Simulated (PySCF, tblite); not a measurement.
**C3H11FSeSi3: geometry, infrared bands and NMR shifts**

Wanted: the infrared bands and NMR shifts of C3H11FSeSi3 (`F/C=C(/C[SiH3])[SiH2][Se][SiH3]`), by calculation.

The runs use tblite 0.8.0 and PySCF 2.14.0, with density-fitted response routines of our own; the level of theory stands in each step. All values are computed, except where a source is named. Atoms count from 0, in the outputs and in this text.

## (1) The starting structure

19 atoms, charge 0, multiplicity 1; geometry from: force field or distance geometry start.

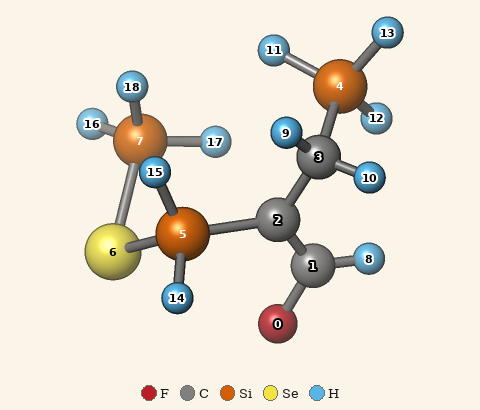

As it starts; fluorine red, carbon grey, silicon orange, selenium yellow, hydrogen blue, atoms numbered.

## (2) Geometry optimisation with GFN2-xTB

What the job is given:

```
{"job": {"kind": "relax", "xc": "GFN2-xTB", "basis": "xTB"}, "charge": 0, "multiplicity": 1}
F     -0.754700    -2.452200     1.607600
C     -1.227600    -1.608500     0.629700
C     -0.380200    -1.037900    -0.236700
C     -0.932600    -0.143900    -1.344100
Si    -1.516600     1.497800    -0.659300
Si     1.429500    -1.400900    -0.192900
Se     2.293600    -1.106700     1.904600
Si     1.731400     1.102600     1.923100
H     -2.285800    -1.427200     0.588800
H     -0.157900     0.047600    -2.097100
H     -1.783400    -0.660600    -1.843400
H     -0.365200     2.286400    -0.215800
H     -2.449000     1.288200     0.463400
H     -2.198600     2.236100    -1.739600
H      1.638100    -2.793300    -0.579800
H      2.145400    -0.531600    -1.127200
H      2.387700     1.769000     3.052600
H      0.267300     1.212600     2.075500
H      2.148700     1.731900     0.665900
```

Run with:

```
$ OMP_NUM_THREADS=1 python probes_run.py task.json out
```

This one command runs all jobs of the session in turn.

What it wrote:

```text
step      E/eV     max force
  0    -684.30620    1.494
  1    -684.38648    0.837
  2    -684.41139    0.741
  3    -684.43079    0.415
  4    -684.44566    0.188
  5    -684.44963    0.157
  6    -684.45423    0.187
  7    -684.45860    0.200
  8    -684.46266    0.123
  9    -684.46563    0.110
 10    -684.46824    0.102
 11    -684.47092    0.137
 12    -684.47379    0.158
 13    -684.47637    0.141
 14    -684.47843    0.100
 15    -684.48038    0.124
 16    -684.48268    0.135
 17    -684.48515    0.168
 18    -684.48722    0.142
 19    -684.48864    0.086
 20    -684.48986    0.109
 21    -684.49148    0.150
 22    -684.49369    0.167
 23    -684.49607    0.141
 24    -684.49797    0.099
 25    -684.49932    0.092
 26    -684.50061    0.127
 27    -684.50213    0.130
 28    -684.50366    0.101
 29    -684.50491    0.083
 30    -684.50594    0.071
 31    -684.50691    0.102
 32    -684.50789    0.088
 33    -684.50873    0.082
 34    -684.50934    0.055
 35    -684.50986    0.048
 36    -684.51037    0.053
 37    -684.51083    0.058
 38    -684.51114    0.040
 39    -684.51134    0.028
 40    -684.51148    0.026
 41    -684.51164    0.034
 42    -684.51183    0.038
 43    -684.51210    0.042
 44    -684.51246    0.050
 45    -684.51286    0.052
 46    -684.51320    0.035
 47    -684.51348    0.037
 48    -684.51377    0.044
 49    -684.51421    0.070
 50    -684.51487    0.082
 51    -684.51558    0.068
 52    -684.51607    0.040
 53    -684.51635    0.039
 54    -684.51662    0.042
 55    -684.51706    0.061
 56    -684.51770    0.080
 57    -684.51834    0.066
 58    -684.51876    0.042
 59    -684.51903    0.041
 60    -684.51935    0.050
 61    -684.51998    0.084
 62    -684.52100    0.105
 63    -684.52220    0.095
 64    -684.52301    0.058
 65    -684.52353    0.048
 66    -684.52403    0.071
 67    -684.52458    0.078
 68    -684.52516    0.060
 69    -684.52561    0.050
 70    -684.52603    0.050
 71    -684.52662    0.080
 72    -684.52766    0.105
 73    -684.52886    0.098
 74    -684.52978    0.066
 75    -684.53046    0.054
 76    -684.53104    0.057
 77    -684.53160    0.076
 78    -684.53229    0.071
 79    -684.53291    0.056
 80    -684.53340    0.048
 81    -684.53388    0.044
 82    -684.53450    0.066
 83    -684.53522    0.071
 84    -684.53601    0.073
 85    -684.53670    0.081
 86    -684.53723    0.077
 87    -684.53764    0.046
 88    -684.53801    0.037
 89    -684.53832    0.046
 90    -684.53859    0.046
 91    -684.53895    0.045
 92    -684.53931    0.046
 93    -684.53963    0.034
 94    -684.53985    0.031
 95    -684.54004    0.027
 96    -684.54024    0.028
 97    -684.54046    0.043
 98    -684.54067    0.048
 99    -684.54084    0.036
100    -684.54097    0.026
101    -684.54109    0.026
102    -684.54120    0.031
103    -684.54131    0.028
104    -684.54139    0.020
105    -684.54145    0.019
106    -684.54152    0.030
107    -684.54160    0.035
108    -684.54170    0.026
109    -684.54177    0.015
110    -684.54181    0.013
111    -684.54183    0.011
112    -684.54185    0.011
113    -684.54190    0.015
114    -684.54195    0.016
115    -684.54201    0.015
116    -684.54206    0.016
117    -684.54211    0.014
118    -684.54215    0.013
119    -684.54220    0.014
120    -684.54225    0.016
121    -684.54231    0.022
122    -684.54237    0.025
123    -684.54245    0.024
124    -684.54257    0.025
125    -684.54270    0.024
126    -684.54280    0.019
127    -684.54287    0.019
128    -684.54296    0.028
129    -684.54309    0.043
130    -684.54330    0.050
131    -684.54353    0.036
132    -684.54369    0.025
133    -684.54378    0.019
134    -684.54384    0.024
135    -684.54391    0.024
136    -684.54399    0.020
137    -684.54406    0.020
138    -684.54414    0.021
139    -684.54423    0.026
140    -684.54434    0.031
141    -684.54445    0.030
142    -684.54455    0.023
143    -684.54464    0.021
144    -684.54476    0.020
145    -684.54487    0.027
146    -684.54503    0.030
147    -684.54518    0.030
148    -684.54535    0.031
149    -684.54555    0.034
150    -684.54578    0.042
151    -684.54598    0.034
152    -684.54612    0.029
153    -684.54619    0.019
154    -684.54627    0.023
155    -684.54634    0.025
156    -684.54655    0.041
157    -684.54671    0.046
158    -684.54694    0.042
159    -684.54709    0.027
160    -684.54724    0.030
161    -684.54744    0.041
162    -684.54778    0.061
163    -684.54812    0.071
164    -684.54866    0.085
165    -684.54907    0.072
166    -684.54971    0.077
167    -684.55030    0.084
168    -684.55120    0.091
169    -684.55154    0.116
170    -684.55295    0.063
171    -684.55350    0.051
172    -684.55412    0.060
173    -684.55482    0.073
174    -684.55536    0.053
175    -684.55558    0.060
176    -684.55615    0.045
177    -684.55660    0.051
178    -684.55740    0.064
179    -684.55781    0.050
180    -684.55827    0.057
181    -684.55868    0.040
182    -684.55897    0.043
183    -684.55918    0.043
184    -684.55941    0.031
185    -684.55962    0.030
186    -684.55979    0.030
187    -684.55992    0.025
188    -684.56005    0.021
189    -684.56014    0.013
190    -684.56018    0.012
191    -684.56022    0.015
192    -684.56026    0.014
193    -684.56033    0.017
194    -684.56041    0.020
195    -684.56052    0.019
196    -684.56062    0.023
197    -684.56073    0.031
198    -684.56085    0.035
199    -684.56099    0.033
200    -684.56114    0.023
201    -684.56127    0.021
202    -684.56139    0.026
203    -684.56151    0.033
204    -684.56169    0.036
205    -684.56193    0.041
206    -684.56219    0.046
207    -684.56241    0.038
208    -684.56257    0.031
209    -684.56270    0.027
210    -684.56285    0.027
211    -684.56303    0.030
212    -684.56327    0.036
213    -684.56358    0.033
214    -684.56393    0.034
215    -684.56429    0.034
216    -684.56464    0.045
217    -684.56503    0.042
218    -684.56544    0.073
219    -684.56603    0.056
220    -684.56677    0.045
221    -684.56730    0.057
222    -684.56770    0.062
223    -684.56833    0.062
224    -684.56900    0.082
225    -684.56984    0.079
226    -684.57058    0.087
227    -684.57163    0.063
228    -684.57276    0.057
229    -684.57427    0.073
230    -684.57544    0.075
231    -684.57583    0.111
232    -684.57737    0.065
233    -684.57812    0.078
234    -684.57945    0.084
235    -684.58062    0.077
236    -684.58199    0.089
237    -684.58423    0.113
238    -684.58703    0.108
239    -684.58513    0.216
240    -684.58209    0.275
241    -684.58941    0.062
242    -684.59044    0.104
243    -684.59192    0.113
244    -684.59287    0.082
245    -684.59422    0.053
246    -684.59606    0.042
247    -684.59686    0.064
248    -684.59746    0.068
249    -684.59786    0.074
250    -684.59815    0.085
251    -684.59841    0.046
252    -684.59870    0.035
253    -684.59912    0.035
254    -684.59929    0.029
255    -684.59952    0.036
256    -684.59966    0.039
257    -684.59984    0.045
258    -684.60002    0.021
259    -684.60019    0.027
260    -684.60029    0.024
261    -684.60036    0.014
262    -684.60040    0.012
263    -684.60043    0.014
264    -684.60046    0.016
265    -684.60050    0.016
266    -684.60055    0.014
267    -684.60058    0.013
268    -684.60060    0.013
269    -684.60063    0.011
270    -684.60065    0.010
```

It took 3.2 s on 1 thread of Arm Neoverse V1, shared host; peak memory 0.18 GiB.

Relaxation path: (not every step is listed)

| step | energy from step 0 (eV) | largest force (eV/Å) |
| --- | --- | --- |
| 0 | 0.0000 | 1.4944 |
| 1 | -0.0803 | 0.8369 |
| 2 | -0.1052 | 0.7408 |
| 3 | -0.1246 | 0.4155 |
| 4 | -0.1395 | 0.1875 |
| 5 | -0.1434 | 0.1570 |
| 6 | -0.1480 | 0.1872 |
| 7 | -0.1524 | 0.2001 |
| 8 | -0.1565 | 0.1232 |
| 33 | -0.2025 | 0.0821 |
| 58 | -0.2126 | 0.0420 |
| 83 | -0.2290 | 0.0709 |
| 108 | -0.2355 | 0.0260 |
| 133 | -0.2376 | 0.0190 |
| 158 | -0.2407 | 0.0417 |
| 183 | -0.2530 | 0.0426 |
| 208 | -0.2564 | 0.0309 |
| 233 | -0.2719 | 0.0780 |
| 258 | -0.2938 | 0.0215 |
| 265 | -0.2943 | 0.0156 |
| 266 | -0.2944 | 0.0140 |
| 267 | -0.2944 | 0.0125 |
| 268 | -0.2944 | 0.0126 |
| 269 | -0.2944 | 0.0114 |
| 270 | -0.2944 | 0.0102 |

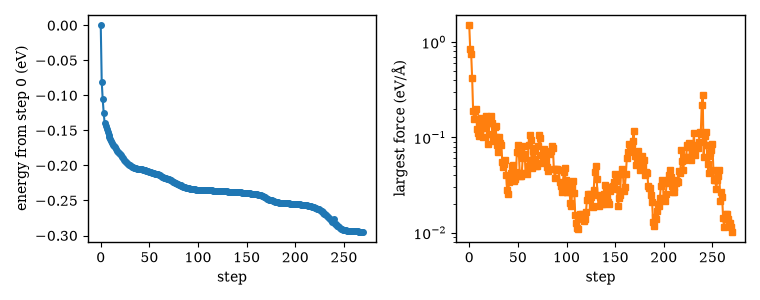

Energy and largest force along the relaxation.

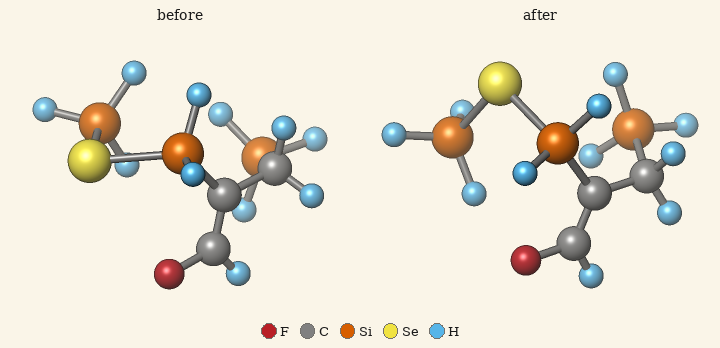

Before and after, at one scale.

Distances of close pairs at the start and the end, largest changes first:

```csv
bond,before (Å),after (Å),change (Å)
C3–Si4,1.872,1.918,+0.046
C2–Si5,1.846,1.891,+0.045
C2–C3,1.527,1.489,-0.037
F0–C1,1.375,1.353,-0.023
C3–H10,1.114,1.092,-0.022
Si7–H17,1.476,1.455,-0.021
C1–C2,1.340,1.324,-0.016
Si4–H13,1.476,1.464,-0.012
```

The final coordinates are the input of the step that follows.

[end of part 1 of 2]
